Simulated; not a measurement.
A series of calculations on SiPH5

## 1. Relaxation

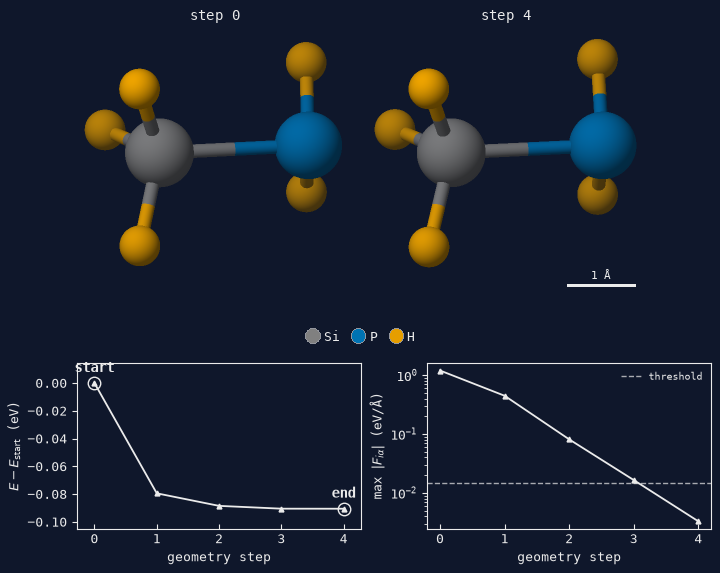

First and last geometry of a relaxation of SiPH₅, with the history of the run. Style: ball-and-stick. Shown at a tilt.

The run was meant to prepare an end point of a later path (inversion) calculation, from a guessed geometry; whether the relaxed structure still is that end point isn't judged here.

These are results of an electronic-structure code, RKS r2SCAN/def2-SVP, not measurements. (no spin polarisation; force threshold 0.015 eV/Å; at most 40 steps)

**Read the history and describe the run.**

It converged. Over 4 geometry steps the energy falls by 0.091 eV. The largest force component goes from 1.2 to 0.0033 eV/Å. The largest move after the best rigid fit is that of the P atom, 0.050 Å. Largest moves by element: P 0.050 Å, H 0.046 Å, Si 0.012 Å. Some distances before and after: H–P 1.383 → 1.430 Å, P–Si 2.234 → 2.270 Å, H–Si 1.462 → 1.493 Å. Among the angles between lasting bonds that change: H–Si–H 111.1° → 108.9°, Si–P–H 95.7° → 93.6°.

```tsv
step	E − E(0), eV	largest force component, eV/Å
0	0.0000	1.2072
1	-0.0794	0.4491
2	-0.0885	0.0813
3	-0.0905	0.0165
4	-0.0905	0.0033
```

## 2. Relaxation

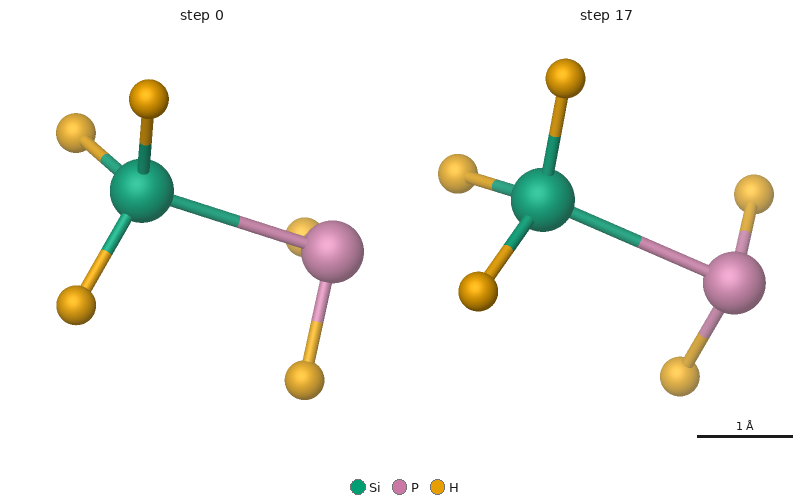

The structure of SiPH$_{5}$ before (left) and after (right) a relaxation, at one scale.

A ball-and-stick model, seen from a free direction.

The run was meant to prepare an end point of a later path (inversion) calculation, from a guessed geometry; whether the relaxed structure still is that end point isn't judged here.

The calculation used RKS r2SCAN/def2-SVP.

The input:
```yaml
crystal:
  periodic: [false, false, false]
  atoms:
    - { symbol: Si, position_ang: [-0.64083, -0.36155, -0.39592] }
    - { symbol: P, position_ang: [1.06131, -0.00912, 1.00768] }
    - { symbol: H, position_ang: [-1.8255, -0.60294, 0.42634] }
    - { symbol: H, position_ang: [-0.29892, -1.54433, -1.18463] }
    - { symbol: H, position_ang: [-0.89051, 0.76891, -1.29366] }
    - { symbol: H, position_ang: [0.40379, -0.46348, 2.13631] }
    - { symbol: H, position_ang: [1.66891, -1.23468, 0.80214] }
basis:
  gaussian: { orbitals: def2-SVP }
hamiltonian:
  xc: r2scan
relax:
  f_tol: 0.015
  max_steps: 40
```

Launched with:
```bash
dft run input.yaml --threads 1 --pin off --max-ram 2048MiB --backend cpu --events-out ev --progress --plain --runs-dir out
```

Summarise the run.

After 15 accepted moves (17 points after the start) the energy has fallen by 0.183 eV. The largest force component goes from 1.5 to 0.0051 eV/Å. The line search rejected the trial steps at points 9, 16 of the run, counted from 0. The forces were under the threshold at step 3 (counted from 0), but the run went on from there. H7 moves most after the best rigid fit: 0.79 Å. By element the largest moves are H 0.79 Å, P 0.37 Å, Si 0.10 Å. Near-neighbour distances that change, for instance: P2–H6 1.383 → 1.430 Å, Si1–P2 2.234 → 2.270 Å, Si1–H3 1.462 → 1.493 Å. Among the angles between lasting bonds that change: P2–Si1–H4 106.8° → 114.0°, P2–Si1–H5 113.1° → 108.1°, Si1–P2–H7 95.8° → 93.6°. Among other motions, groups turn about Si1–P2 by about 60°. Cost: 36 s on 1 thread of Arm Neoverse V2 (shared host), peak memory 0.12 GiB.

## 3. Path

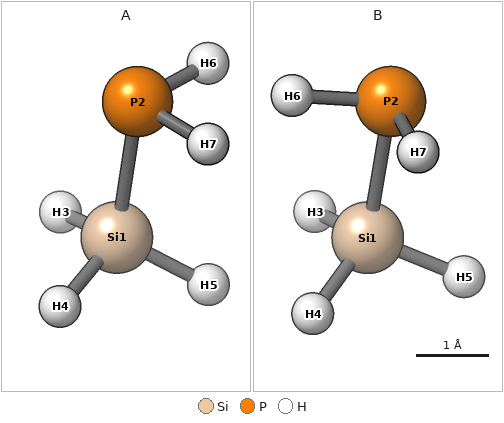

The two relaxed end points of a path for SiPH₅. A ball-and-stick model, seen from a free direction.

All numbers below come from an electronic-structure code, RKS r2SCAN/def2-SVP.

Settings: 9 movable images; climbing image; force threshold 0.03 eV/Å; iteration limit 60.

Start:
```xyz
7

Si   -0.6309   -0.3584   -0.3893
P     1.0949   -0.0142    1.0440
H    -1.8564   -0.6222    0.4217
H    -0.3184   -1.5706   -1.2029
H    -0.8970    0.7882   -1.3106
H     0.6452    1.2921    1.4145
H     1.9626    0.4851    0.0225
```

End:
```xyz
7

Si   -0.6732   -0.2160   -0.4218
P     0.7897    1.0018    0.8150
H    -1.9292   -0.3682    0.3708
H    -0.1694   -1.5723   -0.7967
H    -0.9768    0.5482   -1.6679
H     1.0538   -0.0732    1.7210
H     1.9051    0.6797   -0.0205
```

Q: Predict the minimum-energy path and its barrier.

A: The two ends have the same energy, and the highest point, image 4, lies 24.0 kcal/mol above the start. The motion is an umbrella inversion at P2. No bond forms or breaks between the ends. Bond angles that change up to the highest image, for instance: Si1–P2–H7 93.6° → 125.9°, Si1–P2–H6 93.6° → 121.2°. The band converged in 17 iterations, with a climbing image at the top. At the top, the vibrational analysis gives one imaginary mode (702i cm⁻¹), as a transition state must have.

Energies of the converged images:

```
image  path (Å)  E (kcal/mol)
    0      0.00           0.0
    1      0.40           0.3
    2      0.81           2.4
    3      1.21          12.6
    4      1.61          24.0
    5      1.88          17.9
    6      2.16           7.5
    7      2.43           2.4
    8      2.71           0.6
    9      2.98           0.2
   10      3.25           0.0
```

The geometry at the top of the path:

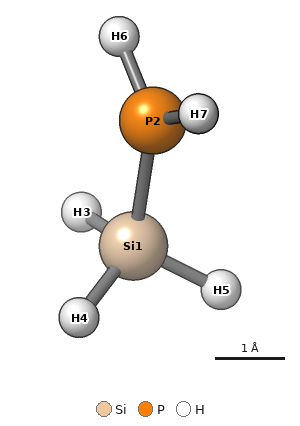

Cost: 4.7 min on 1 thread of Arm Neoverse V2 (shared host), peak memory 0.11 GiB.
